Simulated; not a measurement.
# RaGe2 (AlB2 type): a single-point run

The task is a single-point run on RaGe2 (AlB2 type). The structure is shown as the input types it.

Program: an electronic-structure code. Level of theory: DFT PBE, scalar-relativistic, plane waves, PAW. These are calculated values, not measurements.

## Step 1: The system as given

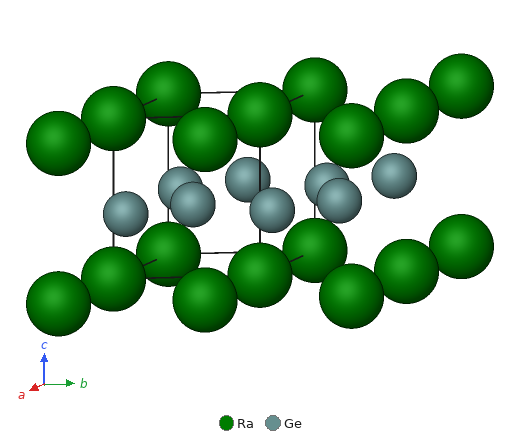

Start, viewed slightly off an axis; radium dark green, germanium teal. 2×2×1 cells are drawn. Atoms on the faces are drawn again on the opposite ones.

Structure file:

```
CELL_PARAMETERS angstrom
4.59729 0.00000 0.00000
-2.29864 3.98137 0.00000
0.00000 0.00000 5.06650
ATOMIC_POSITIONS crystal
Ra 0.00000 0.00000 0.00000
Ge 0.33333 0.66667 0.50000
Ge 0.66667 0.33333 0.50000
```

## Step 2: The run

input.yaml reads:

```yaml
crystal:
  lattice:
    - [4.597286839771, 0.0, 0.0]
    - [-2.298643419885, 3.981367191725, 0.0]
    - [0.0, 0.0, 5.0664997158]
  atoms:
    - { symbol: Ra, position: [0.0, 0.0, 0.0] }
    - { symbol: Ge, position: [0.3333333333333, 0.6666666666667, 0.5] }
    - { symbol: Ge, position: [0.6666666666667, 0.3333333333333, 0.5] }
basis:
  ecutwfc: 600
  ecutrho_ratio: 5
kpoints:
  mp_grid: { grid: [0, 8, 8] }
hamiltonian:
  xc: pbe
scf:
  occupations: { method: gaussian, width: 0.05 }
  max_iter: 75
output:
  forces: true
  stress: true
```

Run with:

```console
$ dft run input.yaml --threads 2 --pin off --max-ram 3072MiB --backend cpu --events-out ev --progress --plain --runs-dir out
```

What happens when this is run?

The run ended at the input check. The line that matters: «invalid value for `kpoints.mp_grid.grid`: each dimension must be in 1..=255»

In the input, kpoints.mp_grid.grid is [0, 8, 8]. No mesh follows from the k-point block as it stands.

The cure: set kpoints.mp_grid.grid to [8, 8, 8].

The run behind this (3 atoms in its input) lasted 0.04 s of wall time on 2 threads of Intel Xeon 6975P-C (Granite Rapids), with a peak memory of 0.092 GiB. The host was shared, so the time is rough. The program was a development build.
